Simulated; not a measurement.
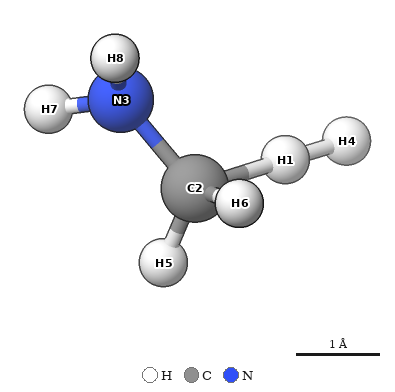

Starting structure of CH₆N (multiplicity 2). The picture is a ball-and-stick view, seen at a tilt.

The reaction that was planned forms H1–H4 and breaks H1–C2 (atoms numbered from 1 in input order).

All numbers below come from UKS PBE0-D4/def2-SVP.

The input:
```yaml
crystal:
  periodic: [false, false, false]
  atoms:
    - {symbol: H, position_ang: [-0.881300, -1.039100, -0.181800]}
    - {symbol: C, position_ang: [-0.147000, 0.208100, -0.398100]}
    - {symbol: N, position_ang: [0.751200, 0.386600, 0.662700]}
    - {symbol: H, position_ang: [-1.379900, -1.881500, -0.045700]}
    - {symbol: H, position_ang: [0.310800, 0.016800, -1.361000]}
    - {symbol: H, position_ang: [-0.954300, 0.928600, -0.432400]}
    - {symbol: H, position_ang: [1.724800, 0.227000, 0.466400]}
    - {symbol: H, position_ang: [0.575600, 1.153700, 1.289900]}
basis:
  gaussian: {orbitals: def2-SVP}
magnetization: {spin_polarized: true, initial_magnetization: 1}
hamiltonian: {xc: pbe0, dispersion: d4}
relax: {f_tol: 0.04, max_steps: 150, escape_saddle: false, constraints: [{distance: [0, 3]}, {distance: [0, 1]}]}
```

Launched with:
```bash
dft run in.yaml --threads 2 --pin off --events-out ev --progress --plain --max-ram 4352MiB
```

Predict the outcome.

After 8 geometry steps the energy has fallen by 0.149 eV. Largest force component left free by the constraints: 0.92 eV/Å at the start, 0.026 eV/Å at the end. The largest move after the best rigid fit is that of N3, 0.33 Å. By element the largest moves are N 0.33 Å, H 0.32 Å, C 0.09 Å. Near-neighbour distances that change, for instance: C2–H5 1.083 → 1.098 Å, N3–H7 1.006 → 1.015 Å, C2–N3 1.401 → 1.393 Å. Among the angles between lasting bonds that change: H7–N3–H8 114.3° → 110.4°, C2–N3–H7 116.9° → 114.8°. The run took 8.5 s on 2 threads of Arm Neoverse V2, with other jobs on the host.

Step by step:

```json
{"step": "0", "E − E(0), eV": "0.0000", "largest force component, eV/Å": "0.9221"}
{"step": "1", "E − E(0), eV": "-0.0188", "largest force component, eV/Å": "0.3610"}
{"step": "2", "E − E(0), eV": "-0.0225", "largest force component, eV/Å": "0.0890"}
{"step": "3", "E − E(0), eV": "-0.0243", "largest force component, eV/Å": "0.1067"}
{"step": "4", "E − E(0), eV": "-0.0279", "largest force component, eV/Å": "0.2568"}
{"step": "5", "E − E(0), eV": "-0.0839", "largest force component, eV/Å": "0.3042"}
{"step": "6", "E − E(0), eV": "-0.1209", "largest force component, eV/Å": "1.2031"}
{"step": "7", "E − E(0), eV": "-0.1478", "largest force component, eV/Å": "0.0514"}
{"step": "8", "E − E(0), eV": "-0.1494", "largest force component, eV/Å": "0.0263"}
```

Final geometry:

```xyz
8

H    -0.8081   -0.9793   -0.1289
C    -0.1322    0.2769   -0.4555
N     0.8280    0.6537    0.4800
H    -1.2563   -1.8297    0.1008
H     0.2799    0.0253   -1.4411
H    -0.9936    0.9545   -0.5110
H     1.6197    0.0233    0.5559
H     0.4625    0.8754    1.3999
```

After the run, drawn alike:

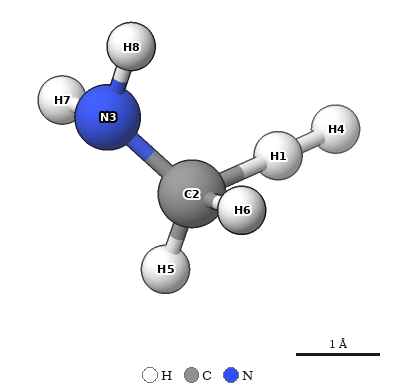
